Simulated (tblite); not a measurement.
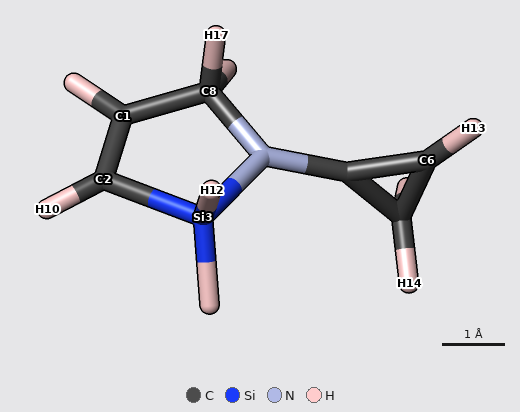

The structure as given in the input (stick view, seen at a tilt; atoms are numbered from 1 in the order of the input).

## C6H9NSi: geometry relaxation

C6H9NSi, computed with GFN2-xTB geometry optimisation, gas phase (tblite 0.8.0).

It belongs to a series of runs on one base structure; here: ring closed by a new Si-C bond.

## Input
```
{"job": {"kind": "relax", "xc": "GFN2-xTB", "basis": "xTB"}, "charge": 0, "multiplicity": 1}
C     -1.732200     0.785000    -1.316200
C     -2.341200    -0.327100    -0.950400
Si    -1.374600    -0.992900     0.537700
N      0.018300     0.129500     0.185600
C      1.373000    -0.074200     0.597800
C      2.374200     0.117600     1.457500
C      2.686100    -0.681100     0.241800
C     -0.580200     1.203100    -0.544500
H     -2.129000     1.360100    -2.182600
H     -3.189100    -0.837900    -1.325900
H     -1.062600    -2.379600     0.295800
H     -2.040800    -0.685500     1.787800
H      2.630800     0.588400     2.414300
H      2.782600    -1.782500     0.355900
H      3.281000    -0.117800    -0.494300
H      0.197400     1.662900    -1.200300
H     -0.900600     2.044000     0.130000
```

The first line tells a small driver script what to run in tblite; the rest is the geometry in Å.

Hardware: 1 CPU thread, shared host.

Launched with:
```bash
OMP_NUM_THREADS=1 python <driver script> task.json out
```

## Output
```
step      E/eV     max force
  0    -597.30975    3.203
  1    -597.72073    1.263
  2    -597.82571    0.933
  3    -597.91520    1.099
  4    -597.95790    1.199
  5    -597.99095    0.463
  6    -598.00912    0.413
  7    -598.02297    0.381
  8    -598.04059    0.326
  9    -598.06399    0.387
 10    -598.07974    0.250
 11    -598.09062    0.220
 12    -598.09757    0.218
 13    -598.10462    0.253
 14    -598.11157    0.240
 15    -598.11747    0.171
 16    -598.12172    0.156
 17    -598.12520    0.154
 18    -598.12870    0.189
 19    -598.13233    0.168
 20    -598.13644    0.178
 21    -598.14155    0.178
 22    -598.14778    0.199
 23    -598.15424    0.212
 24    -598.15960    0.156
 25    -598.16359    0.198
 26    -598.16733    0.189
 27    -598.17183    0.197
 28    -598.17676    0.214
 29    -598.18108    0.186
 30    -598.18422    0.122
 31    -598.18651    0.112
 32    -598.18861    0.115
 33    -598.19066    0.111
 34    -598.19230    0.095
 35    -598.19357    0.097
 36    -598.19479    0.127
 37    -598.19617    0.160
 38    -598.19799    0.137
 39    -598.20074    0.105
 40    -598.20263    0.088
 41    -598.20431    0.110
 42    -598.20619    0.117
 43    -598.20811    0.132
 44    -598.20999    0.112
 45    -598.21183    0.108
 46    -598.21358    0.093
 47    -598.21501    0.084
 48    -598.21597    0.070
 49    -598.21670    0.069
 50    -598.21757    0.081
 51    -598.21871    0.102
 52    -598.22003    0.102
 53    -598.22135    0.083
 54    -598.22261    0.087
 55    -598.22380    0.119
 56    -598.22521    0.131
 57    -598.22696    0.111
 58    -598.23043    0.118
 59    -598.23305    0.128
 60    -598.23659    0.120
 61    -598.23960    0.130
 62    -598.24381    0.185
 63    -598.24951    0.218
 64    -598.25481    0.371
 65    -598.26384    0.220
 66    -598.27137    0.198
 67    -598.27861    0.248
 68    -598.28505    0.294
 69    -598.29425    0.259
 70    -598.30299    0.172
 71    -598.29289    0.876
 72    -598.30910    0.302
 73    -598.31262    0.450
 74    -598.31796    0.167
 75    -598.32336    0.211
 76    -598.33131    0.296
 77    -598.34481    0.340
 78    -598.35345    0.256
 79    -598.35920    0.283
 80    -598.36884    0.300
 81    -598.38182    0.450
 82    -598.39071    0.302
 83    -598.40315    0.232
 84    -598.41543    0.177
 85    -598.42361    0.216
 86    -598.43034    0.184
 87    -598.43812    0.200
 88    -598.44757    0.278
 89    -598.45692    0.373
 90    -598.46873    0.488
 91    -598.48046    0.318
 92    -598.49260    0.258
 93    -598.50581    0.302
 94    -598.52165    0.370
 95    -598.53151    0.376
 96    -598.53752    0.307
 97    -598.54599    0.225
 98    -598.55060    0.140
 99    -598.55541    0.144
100    -598.56022    0.178
101    -598.56552    0.167
102    -598.56989    0.153
103    -598.57211    0.077
104    -598.57297    0.086
105    -598.57361    0.060
106    -598.57431    0.060
107    -598.57490    0.044
108    -598.57518    0.065
109    -598.57536    0.036
110    -598.57552    0.024
111    -598.57568    0.026
112    -598.57579    0.024
113    -598.57590    0.028
114    -598.57601    0.031
115    -598.57614    0.029
116    -598.57627    0.030
117    -598.57638    0.019
118    -598.57646    0.022
119    -598.57654    0.024
120    -598.57664    0.027
121    -598.57678    0.028
122    -598.57692    0.030
123    -598.57705    0.027
124    -598.57716    0.024
125    -598.57726    0.021
126    -598.57733    0.015
127    -598.57737    0.014
128    -598.57739    0.012
129    -598.57741    0.012
130    -598.57743    0.012
131    -598.57745    0.013
132    -598.57747    0.010
133    -598.57748    0.008
```

## Trajectory as extended XYZ (Å, eV, eV/Å), 6 of the 134 frames kept, from step=0 to step=133
```
17
Properties=species:S:1:pos:R:3:forces:R:3 step=0 energy=-597.30975
C    -1.7322    0.7850   -1.3162   -1.9440  -0.1830  -1.7870
C    -2.3412   -0.3271   -0.9504    0.9490  -0.5750   1.5410
Si   -1.3746   -0.9929    0.5377    1.2390   0.8680  -0.8790
N     0.0183    0.1295    0.1856   -0.3840  -2.6210   1.3830
C     1.3730   -0.0742    0.5978   -1.0190   1.5030   0.7130
C     2.3742    0.1176    1.4575   -2.3860   0.7210   0.3920
C     2.6861   -0.6811    0.2418    0.4820  -0.4470  -0.4810
C    -0.5802    1.2031   -0.5445    2.3040   2.2250  -0.0340
H    -2.1290    1.3601   -2.1826    0.6780  -0.0280   0.7270
H    -3.1891   -0.8379   -1.3259   -0.4590   0.2100  -0.5960
H    -1.0626   -2.3796    0.2958    0.2470  -0.3770   0.1890
H    -2.0408   -0.6855    1.7878   -0.0530  -0.0130   0.3660
H     2.6308    0.5884    2.4143    0.1020  -0.6410  -1.0000
H     2.7826   -1.7825    0.3559    0.3420   0.8210  -0.4710
H     3.2810   -0.1178   -0.4943    0.0390  -0.9980  -0.0340
H     0.1974    1.6629   -1.2003   -0.2920  -0.1110   0.1050
H    -0.9006    2.0440    0.1300    0.1530  -0.3550  -0.1340
17
Properties=species:S:1:pos:R:3:forces:R:3 step=27 energy=-598.17183
C    -1.7322    0.8210   -1.2760    0.0420   0.0290   0.0050
C    -2.3112   -0.3051   -0.8810   -0.0480   0.0740  -0.0430
Si   -1.3328   -1.0986    0.5034   -0.0400  -0.0440   0.0840
N    -0.1073    0.0974    0.2881    0.0130  -0.0080   0.0090
C     1.1942   -0.0239    0.6762   -0.0010   0.1350   0.0290
C     2.1723    0.2103    1.4927    0.1970  -0.0090   0.0000
C     2.5246   -0.5996    0.2601   -0.0110   0.0540   0.0240
C    -0.4465    1.1831   -0.6135    0.0700  -0.0500   0.0490
H    -2.1048    1.4948   -2.0313   -0.0630   0.0110  -0.0690
H    -3.2307   -0.6498   -1.3133   -0.1390  -0.0590  -0.0090
H    -0.7823   -2.4400    0.3096   -0.0570  -0.0310  -0.0390
H    -2.0201   -1.0029    1.8089    0.0880  -0.0230  -0.0810
H     2.5846    0.6451    2.3718   -0.0320  -0.0630  -0.0260
H     2.7143   -1.6678    0.3512   -0.0330   0.1460  -0.0150
H     3.0788   -0.1228   -0.5465    0.0150  -0.0940   0.0840
H     0.3467    1.3454   -1.3547    0.0120  -0.0720  -0.0150
H    -0.5546    2.1254   -0.0555   -0.0120   0.0020   0.0120
17
Properties=species:S:1:pos:R:3:forces:R:3 step=53 energy=-598.22135
C    -1.7445    0.8309   -1.2688   -0.0420  -0.0220   0.0080
C    -2.3775   -0.2328   -0.7913   -0.0190   0.0020   0.0520
Si   -1.3151   -1.1174    0.4737   -0.0070  -0.0600   0.0340
N    -0.1433    0.1533    0.3561    0.0280  -0.0740  -0.0240
C     1.1591    0.0401    0.7496    0.0320   0.0290  -0.0240
C     2.1374    0.2372    1.5765    0.0450  -0.0290   0.0280
C     2.4969   -0.5053    0.3109   -0.0090   0.0080  -0.0130
C    -0.3895    1.1103   -0.7098   -0.0280  -0.0620  -0.0040
H    -2.1318    1.4962   -2.0260    0.0150   0.0530  -0.0090
H    -3.3573   -0.5250   -1.1281   -0.0050   0.0100  -0.0060
H    -0.8902   -2.4448   -0.0041    0.0060   0.0310   0.0350
H    -1.7704   -1.2038    1.8646   -0.0230   0.0190  -0.0440
H     2.5341    0.5999    2.4915   -0.0060  -0.0160   0.0410
H     2.6853   -1.5746    0.3579   -0.0020   0.0370  -0.0210
H     3.0626   -0.0041   -0.4694   -0.0030   0.0110   0.0400
H     0.3731    1.0244   -1.4964    0.0040   0.0510  -0.0190
H    -0.3359    2.1274   -0.2968    0.0130   0.0100  -0.0730
17
Properties=species:S:1:pos:R:3:forces:R:3 step=80 energy=-598.36884
C    -1.8017    0.8138   -1.2796    0.0270  -0.0240   0.0050
C    -2.4646   -0.0613   -0.5320    0.0130  -0.1170  -0.2760
Si   -1.2933   -1.0370    0.5455   -0.1100   0.0140   0.0000
N    -0.0138    0.0149    0.0317    0.0720  -0.0440  -0.0470
C     1.2106   -0.0339    0.5968   -0.0060  -0.0240   0.1640
C     1.8892   -0.2389    1.6928   -0.0190  -0.0250  -0.2470
C     2.6943   -0.1081    0.4190   -0.0260  -0.0160   0.0410
C    -0.3168    0.8825   -1.0904   -0.0260  -0.0040   0.0410
H    -2.2705    1.4904   -1.9769    0.0810   0.0380  -0.1140
H    -3.5251   -0.2044   -0.6253   -0.0980   0.0610   0.0500
H    -1.1227   -2.4548    0.1742    0.0300   0.1280   0.0000
H    -1.5035   -0.8985    1.9761   -0.0360  -0.0220   0.2110
H     1.9034   -0.4343    2.7334    0.1670  -0.0530   0.0220
H     3.1399   -1.0014   -0.0228    0.0070   0.1010   0.0220
H     3.2654    0.7930    0.2212   -0.0020   0.0490  -0.0070
H     0.2202    0.5721   -2.0045   -0.1260   0.0350   0.1280
H    -0.0179    1.9179   -0.8689    0.0520  -0.0970   0.0060
17
Properties=species:S:1:pos:R:3:forces:R:3 step=106 energy=-598.57431
C    -1.6908    0.7207   -1.3624   -0.0100  -0.0200  -0.0060
C    -2.4752   -0.0544   -0.6224    0.0090   0.0280   0.0040
Si   -1.4851   -0.9208    0.7117   -0.0060   0.0260   0.0020
N    -0.0490   -0.1267    0.1350    0.0040   0.0070  -0.0030
C     1.1940   -0.2235    0.6327    0.0450  -0.0090   0.0020
C     2.0662   -0.6557    1.5020   -0.0080   0.0070  -0.0130
C     2.6004    0.2319    0.4055   -0.0440   0.0110   0.0400
C    -0.2404    0.7344   -1.0178    0.0170  -0.0130  -0.0110
H    -2.0164    1.3329   -2.1909   -0.0100   0.0010  -0.0130
H    -3.5353   -0.1315   -0.7932   -0.0050  -0.0060  -0.0090
H    -1.3930   -2.3779    0.5810    0.0000  -0.0030   0.0150
H    -1.8172   -0.5179    2.0812    0.0090  -0.0230   0.0140
H     2.3194   -1.2029    2.3738    0.0060   0.0030  -0.0430
H     3.1869   -0.1906   -0.4085   -0.0110  -0.0160   0.0250
H     2.8698    1.2637    0.6234    0.0260  -0.0060   0.0050
H     0.3586    0.3769   -1.8658    0.0020  -0.0120  -0.0240
H     0.1001    1.7536   -0.7953   -0.0250   0.0250   0.0170
17
Properties=species:S:1:pos:R:3:forces:R:3 step=133 energy=-598.57748
C    -1.6952    0.7055   -1.3803   -0.0010   0.0000   0.0010
C    -2.4763   -0.0539   -0.6209    0.0000   0.0020  -0.0010
Si   -1.4816   -0.8901    0.7291    0.0020  -0.0030  -0.0030
N    -0.0467   -0.1134    0.1251    0.0010   0.0040   0.0000
C     1.1970   -0.2246    0.6189    0.0010   0.0030   0.0040
C     2.0602   -0.6982    1.4754   -0.0020  -0.0020  -0.0070
C     2.6055    0.2373    0.4272    0.0010   0.0010   0.0000
C    -0.2457    0.7438   -1.0291    0.0000   0.0010  -0.0020
H    -2.0245    1.2941   -2.2248    0.0010  -0.0040   0.0000
H    -3.5349   -0.1455   -0.7947    0.0010   0.0000   0.0000
H    -1.3926   -2.3505    0.6342    0.0000   0.0030   0.0020
H    -1.7967   -0.4676    2.0971    0.0000  -0.0020   0.0010
H     2.3112   -1.2960    2.3127   -0.0010   0.0000   0.0020
H     3.1971   -0.1535   -0.3987   -0.0020  -0.0010   0.0010
H     2.8842    1.2543    0.6965    0.0000   0.0010  -0.0010
H     0.3647    0.3982   -1.8743   -0.0030   0.0010   0.0030
H     0.0674    1.7721   -0.8032    0.0020  -0.0040   0.0010
```

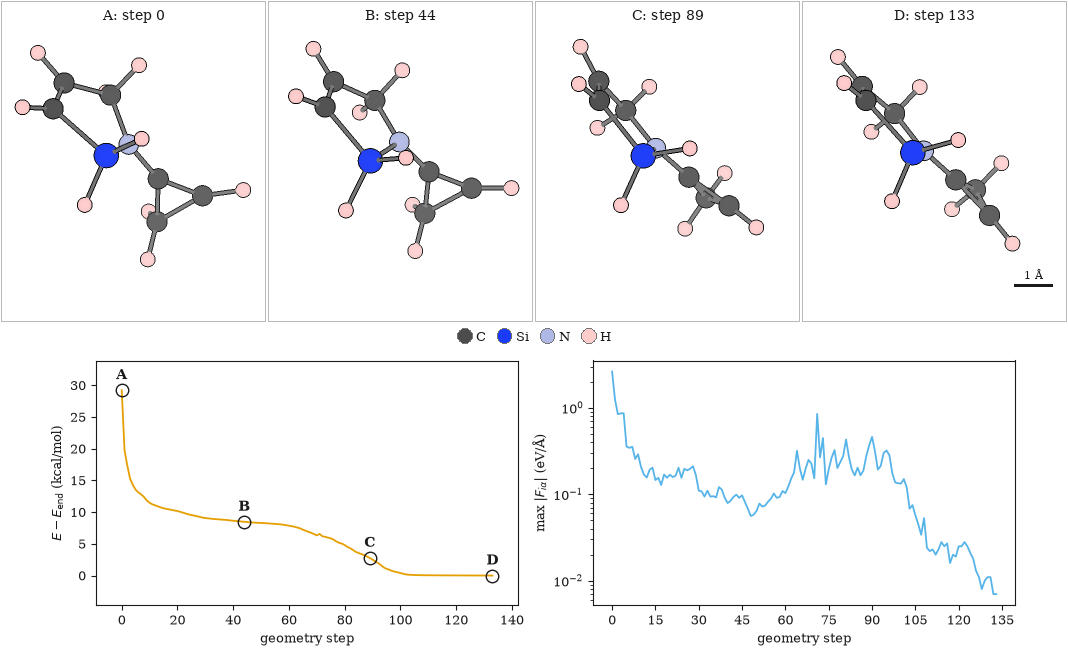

Frames of the relaxation (ball-and-stick view, seen at an oblique angle) above the curves, on which the letters mark them (steps are counted from 0).

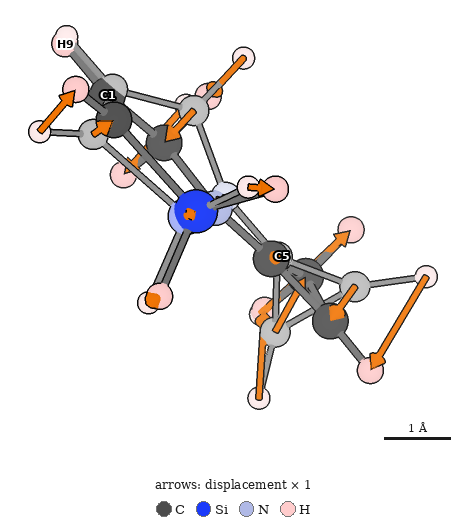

Start (faint) and end (solid) with the displacements as orange arrows, at true length (ball-and-stick view, seen at an oblique angle). The two geometries are laid on each other by the best rigid fit. Over 133 geometry steps the energy falls by 29.2 kcal/mol. Largest force component: 2.6 eV/Å at the start, 0.007 eV/Å at the end. H15 moves most after the best rigid fit: 1.91 Å. Largest moves by element: H 1.91 Å, C 0.99 Å, N 0.26 Å, Si 0.21 Å. Distances before and after: N4–C5 1.431 → 1.343 Å, Si3–N4 1.823 → 1.740 Å, C1–C8 1.448 → 1.492 Å, C6–H13 1.097 → 1.059 Å. Among the angles that change: C5–N4–C8 130.6° → 117.9°, Si3–N4–C8 104.0° → 115.3°, C1–C2–H10 132.7° → 122.3°. (Atoms are counted from 1 in the order of the input.)

## Key numbers

| quantity | value |
| --- | --- |
| outcome | converged |
| total energy | −598.5775 eV |
| wall time | 1.1 s |
| peak memory | 0.17 GiB |

Hardware: one thread of Arm Neoverse V1. The machine was shared with other jobs.
